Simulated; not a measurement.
# Geometry relaxation of SiH4O2 (part 1 of 2)

SiH4O2, computed with RKS PBE-D4/def2-SVP.

The input holds or restrains some coordinates. It belongs to a series of runs on one base structure; here: pulled along the bonds that form and break, towards end B. Figures and captions count atoms from 1; the log counts them from 0 in places.

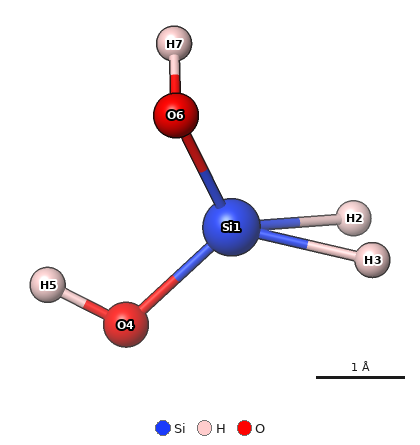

The starting structure (ball-and-stick view, seen at a tilt; atoms are numbered from 1 in the order of the input).

Results in brief:

| quantity | value |
| --- | --- |
| outcome | converged under the restraints of the input |
| total energy | −12023.1677 eV |
| mean-field energy | −12023.0666 eV |
| largest force (length of the vector) at the end, held atoms and coordinates included | 1.841 eV/Å |
| hardware | 1 thread of Arm Neoverse V2, 24 GiB of memory available, shared host |
| wall time | 25 s |
| peak memory | 0.11 GiB |

The input:
```yaml
crystal:
  periodic: [false, false, false]
  atoms:
    - { symbol: Si, position_ang: [0.0, 0.0, 0.0] }
    - { symbol: H, position_ang: [0.9994, 0.0, 1.3254] }
    - { symbol: H, position_ang: [1.5827, 0.0, 0.5009] }
    - { symbol: O, position_ang: [-0.7913, 1.3709, -0.5594] }
    - { symbol: H, position_ang: [-1.7491, 1.1401, -0.7818] }
    - { symbol: O, position_ang: [-0.7913, -1.3709, -0.5594] }
    - { symbol: H, position_ang: [-1.2459, -1.8365, 0.2129] }
basis:
  gaussian: { orbitals: def2-SVP }
hamiltonian:
  xc: pbe
  dispersion: d4
relax:
  f_tol: 0.15
  max_steps: 25
  restrain:
    - { distance: [1, 2], at: 0.66, k: 30.0 }
    - { distance: [0, 1], at: 2.66, k: 30.0 }
    - { distance: [0, 2], at: 2.66, k: 30.0 }
```

Launched with:
```bash
dft run input.yaml --threads 1 --pin off --max-ram 2048MiB --backend cpu --events-out ev --progress --plain --runs-dir out
```

Output:
```
The last accepted step is kept in [file] (removed where the run ends without a failure and the disk answers)
Engine: dft, aarch64-unknown-linux-gnu
Functional definition: PBE
  parameter kappa = 0.804
  parameter beta = 0.06672455060314922
  exchange = pbe_x(kappa = kappa, mu = beta*pi^2/3)
  correlation = pbe_c(beta = beta)
714 factors; their error is unknown
mean field evaluation 1: about -12011.6137 eV, gradient 6.9e1 eV
mean field evaluation 2: about -11969.4615 eV, gradient 1.6e2 eV
mean field evaluation 4: about -12019.4602 eV, gradient 1.1e1 eV
mean field evaluation 8: about -12020.0051 eV, gradient 3.9e-2 eV
mean field evaluation 16: about -12019.9626 eV, gradient 3.1e-5 eV
mean field -12019.96264676 eV, -441.7254798452 hartree, gradient 3.1e-5 eV, S^2 0.000000; 0 other end points of the search recorded, 0 dependent functions left out
the calculation of the forces begins
reference -12019.96267465 eV, -441.7254808702 hartree; 17, 17 occupied and 49, 49 virtual orbitals, 714 factors
relax step   1: F+E_penalty+E_count = -12020.06193532 eV  Δ(F+E_penalty+E_count) = +0.000e0 eV  max|allowed force component| = 4.422e0 eV/Å  E_restraint = 31.83604869 eV  max|allowed force component, restraints' pulls added| = 4.378e1 eV/Å  Δτ_max = 0.0000 Å  (27 SCF iters, accepted)
  distance H 1 - H 2 = 1.0100 Å
  distance Si 0 - H 1 = 1.6600 Å
  distance Si 0 - H 2 = 1.6601 Å
these checks for a lower state are left out or cut short: starts, cluster_reference, orbital_swaps, neighbouring_geometries, increment
714 factors; their error is unknown
mean field -12018.32425231 eV, -441.6652699598 hartree, gradient 2.0e-5 eV, S^2 0.000000; 0 other end points of the search recorded, 0 dependent functions left out
[... from here on the field's lines of each further geometry are left out, up to the last ...]
relax step   2: F+E_penalty+E_count = -12018.44516311 eV  Δ(F+E_penalty+E_count) = +1.617e0 eV  max|allowed force component| = 6.611e0 eV/Å  E_restraint = 16.14087536 eV  max|allowed force component, restraints' pulls added| = 2.622e1 eV/Å  Δτ_max = 0.1932 Å  (39 SCF iters, accepted)
relax step   3: F+E_penalty+E_count = -12020.14676744 eV  Δ(F+E_penalty+E_count) = -1.702e0 eV  max|allowed force component| = 4.063e0 eV/Å  E_restraint = 5.08109323 eV  max|allowed force component, restraints' pulls added| = 1.437e1 eV/Å  Δτ_max = 0.1992 Å  (48 SCF iters, accepted)
relax step   4: F+E_penalty+E_count = -12020.33792604 eV  Δ(F+E_penalty+E_count) = -1.912e-1 eV  max|allowed force component| = 5.263e0 eV/Å  E_restraint = 0.26631549 eV  max|allowed force component, restraints' pulls added| = 6.037e0 eV/Å  Δτ_max = 0.1922 Å  (35 SCF iters, accepted)
relax step   5: F+E_penalty+E_count = -12021.64567580 eV  Δ(F+E_penalty+E_count) = -1.308e0 eV  max|allowed force component| = 2.267e0 eV/Å  E_restraint = 0.12640308 eV  max|allowed force component, restraints' pulls added| = 2.285e0 eV/Å  Δτ_max = 0.1971 Å  (35 SCF iters, accepted)
relax step   6: F+E_penalty+E_count = -12022.34775034 eV  Δ(F+E_penalty+E_count) = -7.021e-1 eV  max|allowed force component| = 2.138e0 eV/Å  E_restraint = 0.10653748 eV  max|allowed force component, restraints' pulls added| = 2.138e0 eV/Å  Δτ_max = 0.2000 Å  (33 SCF iters, accepted)
relax step   7: F+E_penalty+E_count = -12022.70463735 eV  Δ(F+E_penalty+E_count) = -3.569e-1 eV  max|allowed force component| = 1.553e0 eV/Å  E_restraint = 0.06432473 eV  max|allowed force component, restraints' pulls added| = 9.443e-1 eV/Å  Δτ_max = 0.1947 Å  (34 SCF iters, accepted)
relax step   8: F+E_penalty+E_count = -12022.83587871 eV  Δ(F+E_penalty+E_count) = -1.312e-1 eV  max|allowed force component| = 1.566e0 eV/Å  E_restraint = 0.05719449 eV  max|allowed force component, restraints' pulls added| = 6.020e-1 eV/Å  Δτ_max = 0.1292 Å  (34 SCF iters, accepted)
relax step   9: F+E_penalty+E_count = -12022.81528791 eV  Δ(F+E_penalty+E_count) = +2.059e-2 eV  max|allowed force component| = 2.321e0 eV/Å  E_restraint = 0.06319471 eV  max|allowed force component, restraints' pulls added| = 2.321e0 eV/Å  Δτ_max = 0.1948 Å  (32 SCF iters, rejected (line search))
relax step  10: F+E_penalty+E_count = -12022.90874345 eV  Δ(F+E_penalty+E_count) = -7.286e-2 eV  max|allowed force component| = 1.547e0 eV/Å  E_restraint = 0.05523702 eV  max|allowed force component, restraints' pulls added| = 7.147e-1 eV/Å  Δτ_max = 0.0948 Å  (28 SCF iters, accepted)
relax step  11: F+E_penalty+E_count = -12022.97399871 eV  Δ(F+E_penalty+E_count) = -6.526e-2 eV  max|allowed force component| = 1.495e0 eV/Å  E_restraint = 0.05710771 eV  max|allowed force component, restraints' pulls added| = 7.598e-1 eV/Å  Δτ_max = 0.0974 Å  (28 SCF iters, accepted)
relax step  12: F+E_penalty+E_count = -12023.03750820 eV  Δ(F+E_penalty+E_count) = -6.351e-2 eV  max|allowed force component| = 1.410e0 eV/Å  E_restraint = 0.06674437 eV  max|allowed force component, restraints' pulls added| = 5.829e-1 eV/Å  Δτ_max = 0.1500 Å  (33 SCF iters, accepted)
relax step  13: F+E_penalty+E_count = -12023.11501098 eV  Δ(F+E_penalty+E_count) = -7.750e-2 eV  max|allowed force component| = 1.228e0 eV/Å  E_restraint = 0.07957719 eV  max|allowed force component, restraints' pulls added| = 8.766e-1 eV/Å  Δτ_max = 0.1925 Å  (32 SCF iters, accepted)
relax step  14: F+E_penalty+E_count = -12023.15027286 eV  Δ(F+E_penalty+E_count) = -3.526e-2 eV  max|allowed force component| = 1.427e0 eV/Å  E_restraint = 0.05775194 eV  max|allowed force component, restraints' pulls added| = 1.949e-1 eV/Å  Δτ_max = 0.1996 Å  (33 SCF iters, accepted)
relax step  15: F+E_penalty+E_count = -12023.14765726 eV  Δ(F+E_penalty+E_count) = +2.616e-3 eV  max|allowed force component| = 1.427e0 eV/Å  E_restraint = 0.05524166 eV  max|allowed force component, restraints' pulls added| = 3.004e-1 eV/Å  Δτ_max = 0.1777 Å  (33 SCF iters, rejected (line search))
relax step  16: F+E_penalty+E_count = -12023.16598345 eV  Δ(F+E_penalty+E_count) = -1.571e-2 eV  max|allowed force component| = 1.226e0 eV/Å  E_restraint = 0.06498401 eV  max|allowed force component, restraints' pulls added| = 2.644e-1 eV/Å  Δτ_max = 0.0867 Å  (28 SCF iters, accepted)
relax step  17: F+E_penalty+E_count = -12023.15805967 eV  Δ(F+E_penalty+E_count) = +7.924e-3 eV  max|allowed force component| = 1.416e0 eV/Å  E_restraint = 0.05195074 eV  max|allowed force component, restraints' pulls added| = 1.653e-1 eV/Å  Δτ_max = 0.0975 Å  (27 SCF iters, accepted)
relax step  18: F+E_penalty+E_count = -12023.20236407 eV  Δ(F+E_penalty+E_count) = -4.430e-2 eV  max|allowed force component| = 5.701e-1 eV/Å  E_restraint = 0.11937890 eV  max|allowed force component, restraints' pulls added| = 1.527e0 eV/Å  Δτ_max = 0.1459 Å  (28 SCF iters, rejected (line search))
relax step  19: F+E_penalty+E_count = -12023.16730334 eV  Δ(F+E_penalty+E_count) = -9.244e-3 eV  max|allowed force component| = 1.239e0 eV/Å  E_restraint = 0.05757434 eV  max|allowed force component, restraints' pulls added| = 6.783e-2 eV/Å  Δτ_max = 0.0729 Å  (27 SCF iters, accepted)
relax step  20: F+E_penalty+E_count = -12023.18570209 eV  Δ(F+E_penalty+E_count) = -1.840e-2 eV  max|allowed force component| = 1.061e0 eV/Å  E_restraint = 0.07924418 eV  max|allowed force component, restraints' pulls added| = 6.499e-1 eV/Å  Δτ_max = 0.0738 Å  (27 SCF iters, rejected (line search))
the calculation of the forces begins
reference -12023.06662224 eV, -441.8395488402 hartree; 17, 17 occupied and 49, 49 virtual orbitals, 714 factors
relax step  21: F+E_penalty+E_count = -12023.16766462 eV  Δ(F+E_penalty+E_count) = -3.613e-4 eV  max|allowed force component| = 1.301e0 eV/Å  E_restraint = 0.05682867 eV  max|allowed force component, restraints' pulls added| = 2.135e-2 eV/Å  Δτ_max = 0.0352 Å  (27 SCF iters, accepted)
  distance H 1 - H 2 = 0.7213 Å
  distance Si 0 - H 1 = 2.6635 Å
  distance Si 0 - H 2 = 2.6648 Å
```

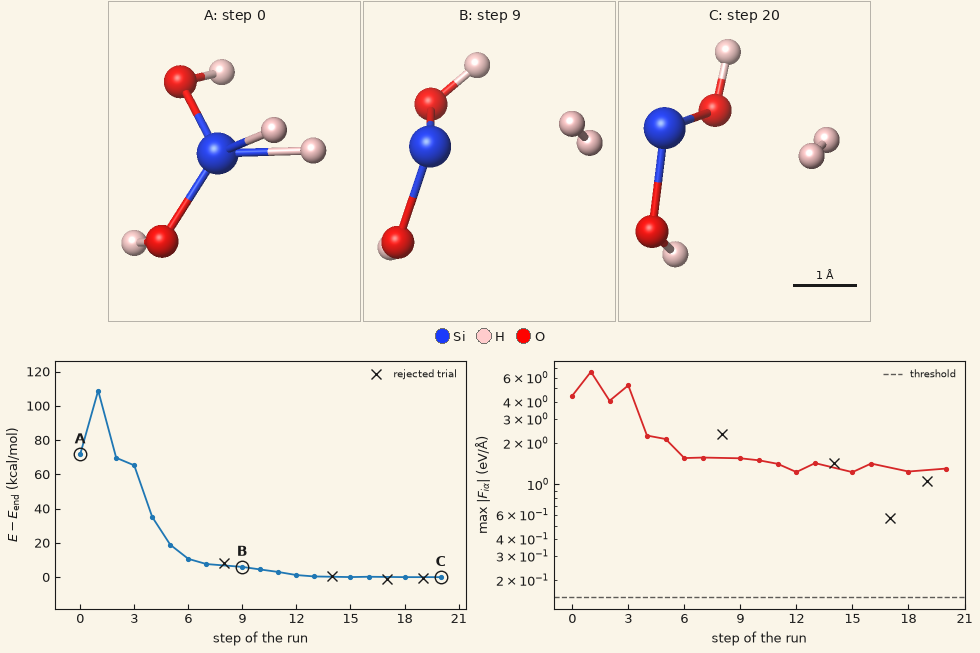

Frames of the restrained relaxation (ball-and-stick view, seen at a tilt) above the curves, on which the letters mark them (the first geometry is step 0 here and step 1 in the log).

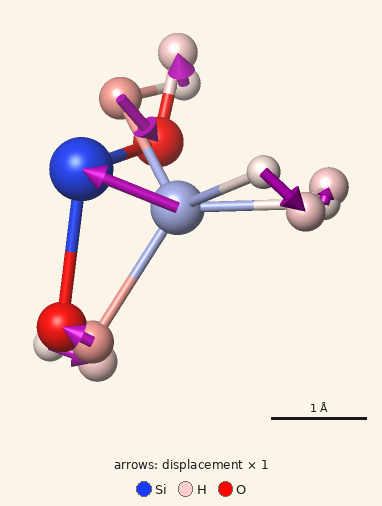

Start (faint) and end (solid) with the displacements as pink arrows, at true length (ball-and-stick view, seen at a tilt). The two geometries are laid on each other by the best rigid fit. Over 20 geometry steps the energy falls by 71.6 kcal/mol. The largest force component goes from 4.4 to 1.3 eV/Å. The line search rejected the trial steps at points 8, 14, 17, 19 (counted from 0) and went back. The atom that moves furthest after the best rigid fit is Si1 (1.09 Å). By element the largest moves are Si 1.09 Å, O 0.70 Å, H 0.62 Å. Among the contacts that change: Si1–H2 1.660 → 2.664 Å, H2–H3 1.010 → 0.721 Å, O6–H7 1.010 → 0.975 Å, O4–H5 1.010 → 0.980 Å. New bonds form: H2–H3 (1.01 → 0.72 Å). Bonds break: Si1–H2 (1.66 → 2.66 Å), Si1–H3 (1.66 → 2.66 Å). Among the angles that change: O4–Si1–O6 109.5° → 98.0°, Si1–O4–H5 109.5° → 114.0°, Si1–O6–H7 109.5° → 113.9°. (Atoms are counted from 1 in the order of the input.)

```
714 factors; their error is unknown
mean field -12023.06659151 eV, -441.8395477107 hartree, gradient 2.1e-5 eV, S^2 0.000000; 1 other end points of the search recorded, 0 dependent functions left out
the calculation of the forces begins
reference -12023.06662224 eV, -441.8395488402 hartree; 17, 17 occupied and 49, 49 virtual orbitals, 714 factors
Total energy: -12023.16769536 eV, -441.8432632087 hartree
Atom 0 at    -0.087536    -0.207739    -1.067874 Å, force    -0.142494    -0.025601    -0.215178 eV/Å
Atom 1 at     1.045463    -0.175616     1.342463 Å, force    -0.993744    -1.263394     0.873313 eV/Å
Atom 2 at     1.461542     0.326103     1.033627 Å, force     1.123558     1.301498    -0.657036 eV/Å
Atom 3 at    -0.833444     1.286153    -0.862152 Å, force    -0.000249    -0.015377     0.007521 eV/Å
Atom 4 at    -1.596440     1.268743    -0.247488 Å, force     0.012583     0.005294    -0.003234 eV/Å
Atom 5 at    -1.100523    -1.121780    -0.041600 Å, force     0.003410     0.006591    -0.005705 eV/Å
Atom 6 at    -0.884562    -2.072263    -0.018376 Å, force    -0.003064    -0.009010     0.000319 eV/Å
Dipole moment:    -0.097088    -0.314078     0.254401 e Å
```
